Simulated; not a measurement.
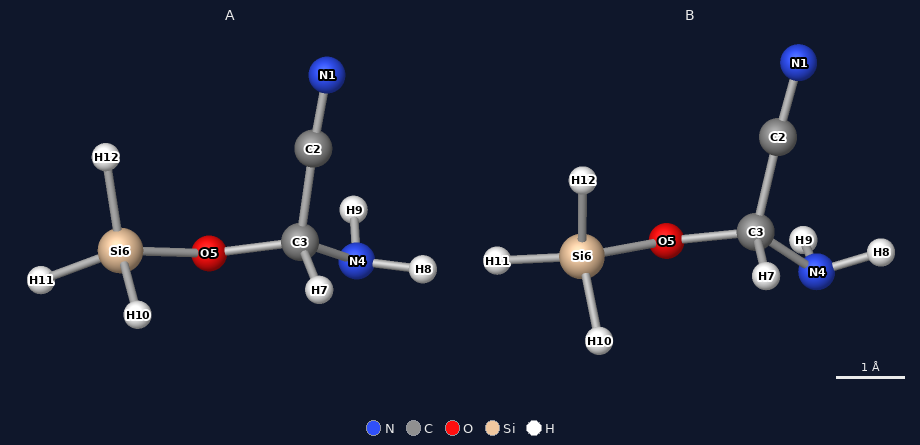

Two geometries of C2H6N2OSi (coarse preliminary run), drawn at one scale. One is the start of a relaxation, the other its converged end. The picture is a ball-and-stick view, seen at a tilt.

Method: RKS PBE-D4/def2-SVP. Set-up: force threshold 0.03 eV/Å; at most 200 steps.

**Which one is relaxed?**

Structure A is the relaxed one. The start comes from a force field. The largest move after the best rigid fit is that of H10, 0.59 Å. Largest moves by element: H 0.59 Å, N 0.34 Å, C 0.24 Å, O 0.20 Å, Si 0.11 Å. Some distances before and after: N4–H9 1.078 → 1.027 Å, O5–Si6 1.654 → 1.697 Å, C3–H7 1.160 → 1.119 Å, Si6–H11 1.461 → 1.496 Å. Bond angles that change, for instance: H8–N4–H9 102.4° → 108.6°, N4–C3–H7 102.4° → 107.6°, C3–N4–H9 106.2° → 111.0°. Among other motions, groups turn about C3–N4 by about 25°, C3–O5 by about 25°. The energy falls by 6.17 kcal/mol in 14 accepted moves (15 points after the start). Largest force component: 2.7 eV/Å at the start, 0.01 eV/Å at the end. The line search rejected the trial step at point 3 of the run, counted from 0. The forces were under the threshold at step 8 (counted from 0), but the run went on from there.

Cost: a run of the calculation behind this (12 atoms in its input) took 24 s of wall time on 4 threads of Arm Neoverse V1. Launch command: `dft run in.yaml --threads 4 --pin off --events-out ev --progress --plain --max-ram 10444MiB`. The host was shared, and the program was a development build.
